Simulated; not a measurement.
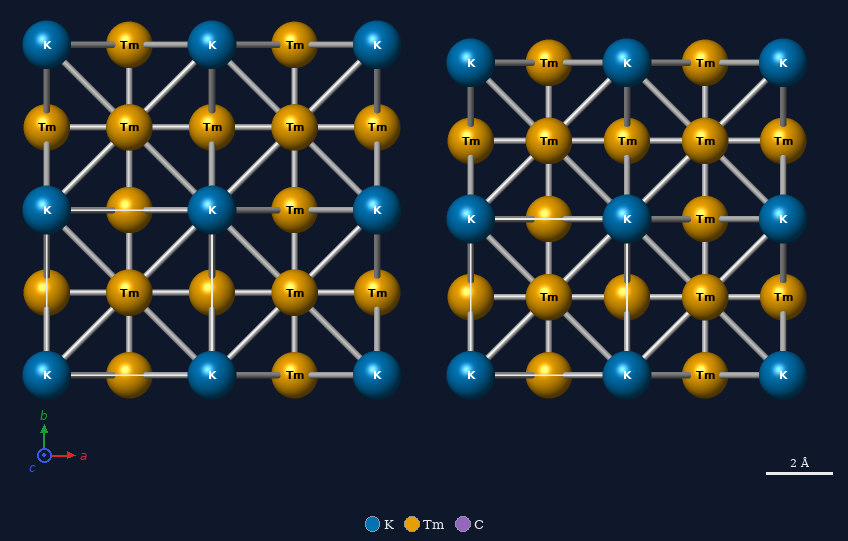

Two geometries of crystalline KTm3C (a generated structure, set up in Pm-3m) (coarse preliminary run), drawn at one scale. One is the start of a relaxation, the other its converged end. The picture is a ball-and-stick view of the cell of the calculation, repeated 2 × 2 × 1 with one cell outlined, seen along the c axis.

Theory: DFT PBE, scalar-relativistic, plane waves, PAW; 4f electrons in the core of a trivalent norm-conserving potential. Set-up: plane-wave cutoff 690 eV; k-point mesh 4 × 4 × 4; occupations gaussian; smearing width 0.1 eV; no spin polarisation; cell and atoms relaxed; force threshold 0.04 eV/Å; at most 70 steps.

Q: Which geometry has the lower energy?

A: The left one is the relaxed one. After 3 accepted moves (5 points after the start) the energy has fallen by 0.631 eV per cell of the calculation. All forces vanish by symmetry, so only the cell relaxes. The pressure goes from 11.30 to 0.09 GPa. The SCF was repeated twice at an unchanged geometry on a basis and grid sized afresh for the cell, which shifted the energy by 62.7 meV per cell of the calculation at most. No atom moves by more than 0.005 Å relative to the cell. The drawn cell changes as follows: a = b = c 4.787 → 5.062 Å (+5.7 %); the volume changes by +18.3 %. Among the contacts that change: K–Tm 3.385 → 3.580 Å, Tm–Tm 3.385 → 3.580 Å, C–Tm 2.394 → 2.531 Å. The space group stays Pm-3m (No. 221).

Timing: the PBE cell relaxation behind this (5 atoms in its input) needed 68 s on one thread of AMD EPYC (Zen 3), with a peak memory of 0.45 GiB. Command: `dft run input.yaml --threads 1 --pin off --max-ram 2560MiB --backend cpu --events-out ev --progress --plain --runs-dir out`. The host was shared, and the program was a development build.
